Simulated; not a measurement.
# In: a trial structure relaxed, part 2 of 3

Where does this trial cell of In go when cell and atoms are let free, and does the end survive a random kick?

DFT PBE, scalar-relativistic, plane waves, PAW. The steps go on from the part before.

## Step 6: Kicked and relaxed without symmetry

Atoms are moved at random (σ = 0.05 Å a coordinate) and the cell is strained at random (σ = 1.5 % a component).

The input, input.yaml:

```yaml
crystal:
  lattice:
    - [-0.0066928926, -0.048689861, 3.3467531872]
    - [6.3829747389, 0.0491081657, -0.0133399758]
    - [0.0850579381, 10.9830135206, -0.1680894129]
  atoms:
    - { symbol: In, position: [-0.0063328366, 0.9820131861, 0.4956937308] }
    - { symbol: In, position: [0.0097906502, 0.4687443093, 0.9959321964] }
    - { symbol: In, position: [1.014082926, 0.7523352135, 0.2347630419] }
    - { symbol: In, position: [0.0031303696, 0.2567112011, 0.7320731748] }
    - { symbol: In, position: [0.0046782479, 0.2666929896, 0.2713884841] }
    - { symbol: In, position: [-0.0076746853, 0.7652003745, 0.7667432742] }
    - { symbol: In, position: [0.4896689055, 0.5054642763, 0.4970480592] }
    - { symbol: In, position: [0.4926564226, 0.0028384496, 0.0063580385] }
basis:
  ecutwfc: 420
kpoints:
  mp_grid: { grid: [6, 4, 2] }
hamiltonian:
  xc: pbe
scf:
  occupations: { method: gaussian, width: 0.2 }
  lower_state_search: "off"
output:
  forces: true
  stress: true
  eigenvalues: true
relax:
  adjacent_minimum: "off"
  f_tol: 0.025
  max_steps: 60
  cell: { stress_tol: 0.25 }
```

The run is started by

```sh
> dft run input.yaml --threads 1 --pin off --max-ram 3072MiB --backend cpu --events-out ev --progress --plain --runs-dir out
```

The log of the run:

```text
Warning: RAYON_NUM_THREADS=1 ignored (pool sized by the plan → 1); use --threads N
Engine: dft, x86_64-unknown-linux-gnu
Pseudopotentials: kind: paw
Pseudopotential: In, paw, valence charge 13, recommended cutoff 420 eV (normal), In.paw
Functional definition: PBE
  parameter kappa = 0.804
  parameter beta = 0.06672455060314922
  exchange = pbe_x(kappa = kappa, mu = beta*pi^2/3)
  correlation = pbe_c(beta = beta)
Crystal: 8 atoms, lattice volume = 234.555 Å³
Basis set: ecut = 420 eV, 4597 PW (Γ), exchange–correlation on 48×90×150 points (8 copies of the dense FFT grid, shifted against one another)
Bands: 63, of which v1, the nominal top of the filled ones, is band 52 counted from 1 (51 counted from 0)
Symmetry: 1 space group operations
Space group: P1 (ITA 1), of the structure as read, at distance tolerance 6.2e-5 Å
k-points: 28 of 48 (time reversal used)
Non-local potential: In, projectors of the file, l = 0: 2, l = 1: 2, l = 2: 2, l = 3: 2
PAW form: soft (Blöchl's): semilocal exchange-correlation on the pseudo side does not see the compensation charge
PAW one-centre angular grid: In, 590 points (default); XC on 64 Gauss nodes
Initial density: superposition of atomic densities (neutral atoms: chi_scale 0, normalization atom), corrected by the library's trained network
Initial wavefunctions: pseudopotential atomic-orbital guess
Functional: x = pbe(κ = 0.804, μ = 0.2195149727645171), c = pbe(β = 0.06672455060314922)
SCF iter   1: F=—  HF=-44782.469060 eV  |F-HF|=—  |Δ(HF+E_count)|=         —  Δρ=1.53e-3  dr2=8.54e-3  ethr=1.77e-3  ⟨swp⟩=6.6  Hψ=6414  notcnv=0
preconditioner: auto → Kerker (q_TF=auto, 2.382 Å⁻¹)  [metal: Δε(μ)=0.011 eV  Ē_g=14.568 eV  σ=0.200 eV  W_gap=0.03  n_scr=56 (ndim 8)  ℏωp=24.7 eV  f_vac=0.000  D(μ)=4.36/eV (n_scr^D=16)]
SCF iter   2: F=—  HF=-44782.460863 eV  |F-HF|=—  |Δ(HF+E_count)|=   8.20e-3  Δρ=7.00e-4  dr2=3.90e-3  ethr=8.21e-6  ⟨swp⟩=2.0  Hψ=3253  notcnv=0
SCF iter   3: F=—  HF=-44782.460536 eV  |F-HF|=—  |Δ(HF+E_count)|=   3.27e-4  Δρ=4.91e-4  dr2=8.95e-4  ethr=3.75e-6  ⟨swp⟩=2.8  Hψ=3210  notcnv=0
SCF iter   4: F=—  HF=-44782.460443 eV  |F-HF|=—  |Δ(HF+E_count)|=   9.26e-5  Δρ=2.15e-4  dr2=1.08e-4  ethr=8.60e-7  ⟨swp⟩=1.9  Hψ=1777  notcnv=0
SCF iter   5: F=—  HF=-44782.460406 eV  |F-HF|=—  |Δ(HF+E_count)|=   3.74e-5  Δρ=7.19e-5  dr2=8.52e-6  ethr=1.04e-7  ⟨swp⟩=2.0  Hψ=3146  notcnv=0
SCF iter   6: F=—  HF=-44782.460357 eV  |F-HF|=—  |Δ(HF+E_count)|=   4.82e-5  Δρ=2.36e-5  dr2=1.02e-6  ethr=8.19e-9  ⟨swp⟩=2.0  Hψ=3059  notcnv=0
SCF iter   7: F=-44782.460357 eV  HF=-44782.460357 eV  |F-HF|=5.18e-9  |Δ(HF+E_count)|=   2.65e-7  Δρ=2.57e-6  dr2=2.22e-8  ethr=9.62e-11  ⟨swp⟩=8.2  Hψ=8332  notcnv=0
SCF 1 converged in 7 iterations: F = -44782.460357 eV  dr2 = 2.22e-8
relax step   1: F+E_penalty+E_count = -44782.46035715 eV  Δ(F+E_penalty+E_count) = +0.000e0 eV  max|allowed force component| = 2.475e-1 eV/Å  Δτ_max = 0.0000 Å  P = -1.374 GPa  Ω = 234.555 Å³  (7 SCF iters, dr2 threshold 1.00e-7 eV, accepted)
[... from here on, the SCF cycles and remarks between the steps are left out ...]
relax step   2: F+E_penalty+E_count = -44782.56873726 eV  Δ(F+E_penalty+E_count) = -1.084e-1 eV  max|allowed force component| = 1.209e-1 eV/Å  Δτ_max = 0.0744 Å  P = -0.302 GPa  Ω = 225.424 Å³  energy of the carried Pulay correction = +2.227e-3 eV  (6 SCF iters, dr2 threshold 8.00e-7 eV, accepted)
relax step   3: F+E_penalty+E_count = -44782.62546148 eV  Δ(F+E_penalty+E_count) = -5.672e-2 eV  max|allowed force component| = 4.539e-2 eV/Å  Δτ_max = 0.2000 Å  P = +0.185 GPa  Ω = 223.201 Å³  energy of the carried Pulay correction = +2.792e-3 eV  (6 SCF iters, dr2 threshold 8.00e-7 eV, accepted)
relax step   4: F+E_penalty+E_count = -44782.64792350 eV  Δ(F+E_penalty+E_count) = -2.246e-2 eV  max|allowed force component| = 4.561e-2 eV/Å  Δτ_max = 0.2000 Å  P = +0.062 GPa  Ω = 224.200 Å³  energy of the carried Pulay correction = +2.537e-3 eV  (6 SCF iters, dr2 threshold 3.69e-7 eV, accepted)
relax step   5: F+E_penalty+E_count = -44782.69116222 eV  Δ(F+E_penalty+E_count) = -4.324e-2 eV  max|allowed force component| = 7.748e-2 eV/Å  Δτ_max = 0.2000 Å  P = +0.059 GPa  Ω = 222.897 Å³  energy of the carried Pulay correction = +2.870e-3 eV  (7 SCF iters, dr2 threshold 1.30e-7 eV, accepted)
relax step   6: F+E_penalty+E_count = -44782.74297327 eV  Δ(F+E_penalty+E_count) = -5.181e-2 eV  max|allowed force component| = 9.486e-2 eV/Å  Δτ_max = 0.1355 Å  P = -0.011 GPa  Ω = 222.339 Å³  energy of the carried Pulay correction = +3.014e-3 eV  (6 SCF iters, dr2 threshold 3.75e-7 eV, accepted)
relax step   7: F+E_penalty+E_count = -44782.80732185 eV  Δ(F+E_penalty+E_count) = -6.435e-2 eV  max|allowed force component| = 1.168e-1 eV/Å  Δτ_max = 0.1926 Å  P = -0.084 GPa  Ω = 221.527 Å³  energy of the carried Pulay correction = +3.224e-3 eV  (6 SCF iters, dr2 threshold 5.62e-7 eV, accepted)
relax step   8: F+E_penalty+E_count = -44782.86309905 eV  Δ(F+E_penalty+E_count) = -5.578e-2 eV  max|allowed force component| = 1.032e-1 eV/Å  Δτ_max = 0.1777 Å  P = -0.100 GPa  Ω = 220.846 Å³  energy of the carried Pulay correction = +3.401e-3 eV  (6 SCF iters, dr2 threshold 8.00e-7 eV, accepted)
relax step   9: F+E_penalty+E_count = -44782.91523611 eV  Δ(F+E_penalty+E_count) = -5.214e-2 eV  max|allowed force component| = 7.634e-2 eV/Å  Δτ_max = 0.1954 Å  P = +0.018 GPa  Ω = 219.199 Å³  energy of the carried Pulay correction = +3.833e-3 eV  (6 SCF iters, dr2 threshold 6.66e-7 eV, accepted)
relax step  10: F+E_penalty+E_count = -44782.94899469 eV  Δ(F+E_penalty+E_count) = -3.376e-2 eV  max|allowed force component| = 4.084e-2 eV/Å  Δτ_max = 0.2000 Å  P = +0.013 GPa  Ω = 218.926 Å³  energy of the carried Pulay correction = +3.906e-3 eV  (6 SCF iters, dr2 threshold 3.64e-7 eV, accepted)
relax step  11: F+E_penalty+E_count = -44782.95914893 eV  Δ(F+E_penalty+E_count) = -1.015e-2 eV  max|allowed force component| = 1.877e-2 eV/Å  Δτ_max = 0.1213 Å  P = -0.017 GPa  Ω = 218.911 Å³  energy of the carried Pulay correction = +3.909e-3 eV  (6 SCF iters, dr2 threshold 1.04e-7 eV, accepted)
relax step  12: F+E_penalty+E_count = -44782.95897707 eV  Δ(F+E_penalty+E_count) = +1.719e-4 eV  max|allowed force component| = 7.364e-2 eV/Å  Δτ_max = 0.1951 Å  P = +0.088 GPa  Ω = 218.739 Å³  energy of the carried Pulay correction = +3.955e-3 eV  (6 SCF iters, dr2 threshold 3.14e-7 eV, rejected (line search))
relax step  13: F+E_penalty+E_count = -44782.96881636 eV  Δ(F+E_penalty+E_count) = -9.667e-3 eV  max|allowed force component| = 2.768e-2 eV/Å  Δτ_max = 0.0951 Å  P = +0.006 GPa  Ω = 218.948 Å³  energy of the carried Pulay correction = +3.900e-3 eV  (8 SCF iters, accepted)
relax step  14: F+E_penalty+E_count = -44782.97520264 eV  Δ(F+E_penalty+E_count) = -6.386e-3 eV  max|allowed force component| = 5.939e-2 eV/Å  Δτ_max = 0.0975 Å  P = +0.006 GPa  Ω = 219.117 Å³  energy of the carried Pulay correction = +3.855e-3 eV  (7 SCF iters, dr2 threshold 4.79e-8 eV, accepted)
relax step  15: F+E_penalty+E_count = -44782.97542181 eV  Δ(F+E_penalty+E_count) = -2.192e-4 eV  max|allowed force component| = 7.655e-2 eV/Å  Δτ_max = 0.0661 Å  P = +0.012 GPa  Ω = 219.078 Å³  energy of the carried Pulay correction = +3.865e-3 eV  (6 SCF iters, dr2 threshold 2.20e-7 eV, accepted)
relax step  16: F+E_penalty+E_count = -44782.97711875 eV  Δ(F+E_penalty+E_count) = -1.697e-3 eV  max|allowed force component| = 7.221e-3 eV/Å  Δτ_max = 0.0677 Å  P = -0.013 GPa  Ω = 219.223 Å³  energy of the carried Pulay correction = +3.827e-3 eV  (5 SCF iters, dr2 threshold 3.66e-7 eV, accepted)
relax step  17: F+E_penalty+E_count = -44782.96268603 eV  Δ(F+E_penalty+E_count) = +1.443e-2 eV  max|allowed force component| = 1.760e-2 eV/Å  Δτ_max = 0.0951 Å  P = -0.235 GPa  Ω = 220.996 Å³  energy of the carried Pulay correction = +3.362e-3 eV  (6 SCF iters, dr2 threshold 2.33e-7 eV, rejected (line search))
relax step  18: F+E_penalty+E_count = -44782.97871260 eV  Δ(F+E_penalty+E_count) = -1.594e-3 eV  max|allowed force component| = 1.447e-2 eV/Å  Δτ_max = 0.0203 Å  P = -0.013 GPa  Ω = 219.224 Å³  energy of the carried Pulay correction = +3.827e-3 eV  (8 SCF iters, accepted)
relax step  19: F+E_penalty+E_count = -44782.97623597 eV  Δ(F+E_penalty+E_count) = +2.477e-3 eV  max|allowed force component| = 1.447e-2 eV/Å  Δτ_max = 0.0000 Å  P = -0.025 GPa  Ω = 219.224 Å³  stress off target by 6.04e-2 GPa  SCF on the basis re-selected at this cell (its energy is not comparable with the rows above)  (4 SCF iters)
basis re-selected at this cell: Δ(F+E_penalty+E_count) = +2.477e-3 eV, ΔP = -0.012 GPa vs the last step (what re-selecting the basis moved, of the pressure what is left beyond the Pulay correction that the steps carried, after the strain that the cell walked since its last selection, with what the two solves' SCF thresholds leave and, on support functions, any second-order correction that the steps lacked; it is no measure of the basis error at this ecutwfc). The dense FFT grid was sized anew with the basis: this SCF ran on 24×45×72 points, the steps before it on 24×45×75, so part of this shift can come from that change (see relax.cell in the input reference). This SCF's stress stands 6.04e-2 GPa from its target on what of the cell is left free (relax.cell.stress_tol is 2.50e-1 GPa) and its largest allowed force component is 1.45e-2 eV/Å (relax.f_tol is 2.50e-2 eV/Å): within both
SCF converged after 4 iterations
Free energy (F): -44782.976236 eV
Harris-Foulkes:  -44782.976236 eV  (|F-HF|=7.28e-11)
Internal energy: -44782.932527 eV  (E = F + TS)
E sigma→0 (E₀):  -44782.954382 eV
Entropy (-TS):   -0.043709 eV (-5.464 meV/atom)
Fermi energy:    9.712372 eV
--- Per-component energies (eV) ---
  E_band       = -251.651440
  E_kinetic    = 1927.618332
  E_local      = -8860.482486  (includes V_loc(G=0)·N_el)
  E_nonlocal   = 2928.509841
  E_hartree    = 3471.288887
  E_xc         = -1726.236155
  E_vxc        = -797.518798  (∫ρ·V_xc dr)
  E_paw        = -33217.529032  (= ΣΔE_a)
  E_vpaw       = -2392.357165  (= ΣTr[D̂ρ^β])
  E_aug_tail   = 0.000203  (compensation charges beyond the density's cutoff)
  E_ewald      = -9306.102117
  E_smearing   = -0.043709  (= −TS)
  E_closure    = 0.000000  (closes the sum)
  Σ components = -44782.976236   (vs F -44782.976236, Δ=0.00e0)
--- Forces (eV/Å), atoms counted from 1 ---
  atom   1  In     0.00835528    -0.00529545     0.00085373
  atom   2  In     0.01144870    -0.00751846    -0.00114230
  atom   3  In     0.00889600    -0.00114968     0.00037966
  atom   4  In     0.00101309    -0.00049499    -0.00171291
  atom   5  In    -0.01072986     0.01446691     0.00007322
  atom   6  In    -0.00251861     0.00549194     0.00248859
  atom   7  In    -0.01005550    -0.00126223     0.00008997
  atom   8  In    -0.00640909    -0.00423804    -0.00102997
  max |Σ_I F_I| component: 8.43e-9 eV/Å
--- Stress (GPa, compression-positive) ---
       -0.029561       0.001933       0.034857
        0.001933      -0.031489       0.015101
        0.034857       0.015101      -0.015146
  P = ⅓ Tr σ = -0.0254 GPa (-0.254 kbar)
--- Band table (eV; the first three rows and the last of 28) ---
  k-point 0: bands = ["-5.1877", "-5.1045", "-5.0977", "-5.0779", "-5.0581", "-5.0574", "-5.0539", "-5.0511", "-5.0403", "-5.0400", "-5.0001", "-4.9955", "-4.9913", "-4.9906", "-4.9834", "-4.9830", "-4.9353", "-4.9180", "-4.9046", "-4.8952", "-4.8865", "-4.8860", "-4.8716", "-4.8711", "-4.8200", "-4.8196", "-4.8158", "-4.8156", "-4.8074", "-4.8058", "-4.8033", "-4.7896", "-4.7895", "-4.7563", "-4.7558", "-4.6935", "-4.6848", "-4.6800", "-4.6783", "-4.6410", "0.3669", "1.9645", "1.9710", "4.4317", "4.4338", "5.1349", "6.2795", "6.3445", "6.6984", "6.8883", "7.0003", "10.1683", "10.1725", "11.9436", "11.9438", "13.9002", "14.5078", "14.5129", "14.9988", "15.1652", "15.7001", "15.7028", "16.0377"]
[... 3 lines left out ...]
--- Relaxed structure (18 steps of the walk, 16 accepted, 1 SCFs on fresh bases) ---
  F+E_penalty+E_count = -44782.97623597 eV   max|allowed force component| = 1.447e-2 eV/Å   (the final SCF, on the basis selected at the relaxed cell)
  cell:  # Å, volume = 219.2239 Å³
    - [-0.0022891576715538134, 0.0032212786473425903, 3.4159552579360892]
    - [6.344732514601546, -0.28544480203676087, -0.00939891819293703]
    - [-0.4843797358358612, 10.136708345889087, -0.014547908483418859]
  atoms:
    - { symbol: In, position: [-0.21550149627419338, 1.0001624422074622, 0.49993822099016505] }
    - { symbol: In, position: [-0.21522304793904443, 0.4991296543834798, 0.9999404166530556] }
    - { symbol: In, position: [1.2839420166477384, 0.7496462936842466, 0.24996223854808014] }
    - { symbol: In, position: [0.28545943423236786, 0.25000267801604537, 0.7499236119881049] }
    - { symbol: In, position: [-0.0340922231147572, 0.25043395755659, 0.249787249785731] }
    - { symbol: In, position: [-0.03571552883519318, 0.7502320973069148, 0.750073429513442] }
    - { symbol: In, position: [0.46558140624439515, 0.5007192175672314, 0.5001726468269537] }
    - { symbol: In, position: [0.46554943893868744, -0.0003263407219701043, 0.00020218559446778914] }
```

Run time: 9.5 min. Hardware: 1 thread of Intel Xeon Platinum 8259CL at 2.50GHz (Skylake/Cascade Lake), shared host; peak memory 0.72 GiB.

Relaxation path:

```csv
step,energy from step 1 (eV/cell),largest force component (eV/Å),pressure (GPa),volume (Å³)
1,0.0000,0.2475,-1.37,234.55
2,-0.1084,0.1209,-0.30,225.42
3,-0.1651,0.0454,0.18,223.20
4,-0.1876,0.0456,0.06,224.20
5,-0.2308,0.0775,0.06,222.90
6,-0.2826,0.0949,-0.01,222.34
7,-0.3470,0.1168,-0.08,221.53
8,-0.4027,0.1032,-0.10,220.85
9,-0.4549,0.0763,0.02,219.20
10,-0.4886,0.0408,0.01,218.93
11,-0.4988,0.0188,-0.02,218.91
12,-0.4986,0.0736,0.09,218.74
13,-0.5085,0.0277,0.01,218.95
14,-0.5148,0.0594,0.01,219.12
15,-0.5151,0.0765,0.01,219.08
16,-0.5168,0.0072,-0.01,219.22
17,-0.5023,0.0176,-0.24,221.00
18,-0.5184,0.0145,-0.01,219.22
19,-0.5159,0.0145,-0.03,219.22
```

Step 1 is the start. Step 19 repeats the geometry before it on a plane-wave basis chosen anew for that cell, so its energy need not be comparable with the rows above. Steps 12, 17 were tried and not accepted.

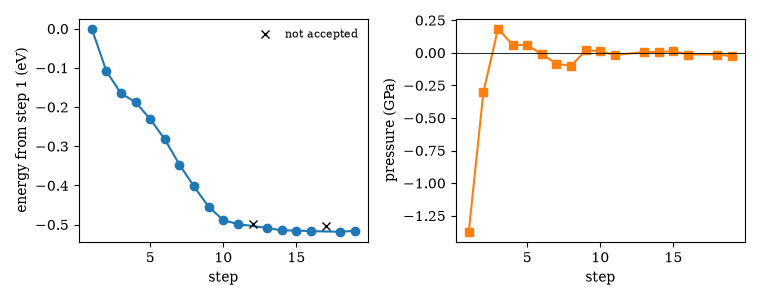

Energy and pressure along the relaxation.

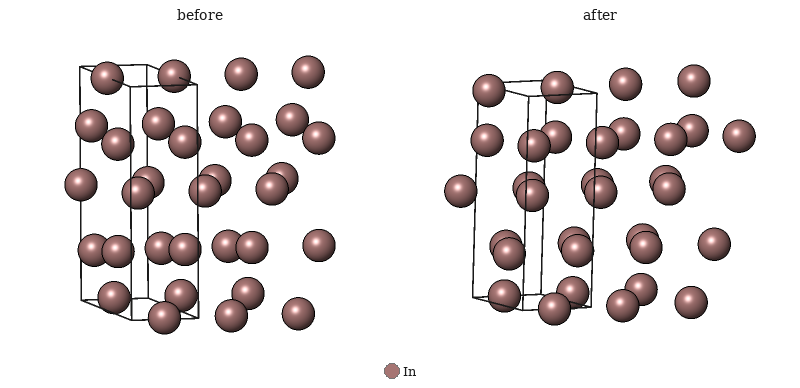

Before and after, at one scale.

|  | before | after | change |
| --- | --- | --- | --- |
| a (Å) | 3.347 | 3.416 | +2.1 % |
| b (Å) | 6.383 | 6.351 | -0.5 % |
| c (Å) | 10.985 | 10.148 | -7.6 % |
| α (°) | 89.11 | 95.31 | +7.0 % |
| β (°) | 91.71 | 90.03 | -1.8 % |
| γ (°) | 90.24 | 90.13 | -0.1 % |
| volume (Å³/atom) | 29.32 | 27.40 | -6.5 % |
| shortest distance (Å) | 3.040 | 3.170 | +4.3 % |
| space group (0.01 Å) | P1 | C2/c | changed |

Against the unmoved cell on the same mesh the energy changed by -69.2 meV/atom and the volume by -2.2 %. At a tolerance of 0.1 Å, which suits this loose relaxation, its space group is C2/c. The end is relaxed again on a finer mesh, to see whether the gain is real. In a metal a coarse mesh leaves noise of tens of meV/atom between unlike cells.

## Step 7: The kicked end on a coarse mesh

The end of the kicked run is made exact in the group found at a tolerance of 0.05 Å and reduced to its primitive cell.

The input, input.yaml:

```yaml
crystal:
  lattice:
    - [2.865655483, -1.7079787719, 0.0]
    - [2.865655483, 1.7079787719, 0.0]
    - [-2.7328168928, 0.0, 5.5987704945]
  atoms:
    - { symbol: In, position: [0.5900071625, 0.4099928375, 0.25] }
    - { symbol: In, position: [0.4099928375, 0.5900071625, 0.75] }
basis:
  ecutwfc: 420
kpoints:
  mp_grid: { grid: [6, 6, 4] }
hamiltonian:
  xc: pbe
scf:
  occupations: { method: gaussian, width: 0.1 }
  lower_state_search: "off"
output:
  forces: true
  stress: true
  eigenvalues: true
```

The run is started by

```sh
> dft run input.yaml --threads 1 --pin off --max-ram 3072MiB --backend cpu --events-out ev --progress --plain --runs-dir out
```

The log of the run (excerpt; [...] marks lines left out):

```text
Warning: RAYON_NUM_THREADS=1 ignored (pool sized by the plan → 1); use --threads N
[...]
[... 3 set-up lines as earlier in the session ...]
[...]
Crystal: 2 atoms, lattice volume = 54.806 Å³
Basis set: ecut = 420 eV, 1077 PW (Γ), exchange–correlation on 48×48×90 points (8 copies of the dense FFT grid, shifted against one another)
[...]
  atom   2  In    -0.00000000     0.01507251    -0.00000000
[...]
--- Stress (GPa, compression-positive) ---
        0.390577      -0.000000       0.161914
       -0.000000       0.824123      -0.000000
        0.161914      -0.000000      -0.974906
  P = ⅓ Tr σ = 0.0799 GPa (0.799 kbar)
--- Band table (eV; the first three rows and the last of 47) ---
  k-point 0: bands = ["-5.0967", "-5.0511", "-4.9958", "-4.9920", "-4.9317", "-4.9135", "-4.8922", "-4.8047", "-4.8036", "-4.6823", "0.3678", "5.1363", "6.3439", "17.9985", "18.6590", "18.7795", "19.3547"]
[...]
```

Wall time 2.6 s (1 thread of Intel Xeon Platinum 8259CL at 2.50GHz (Skylake/Cascade Lake), shared host); peak memory 0.39 GiB.

The probe gives pressure 0.1 GPa, largest force 0.02 eV/Å, gap on this mesh none (metal). The relaxation goes to the converged mesh at once.

(Continued in part 3 of 3.)
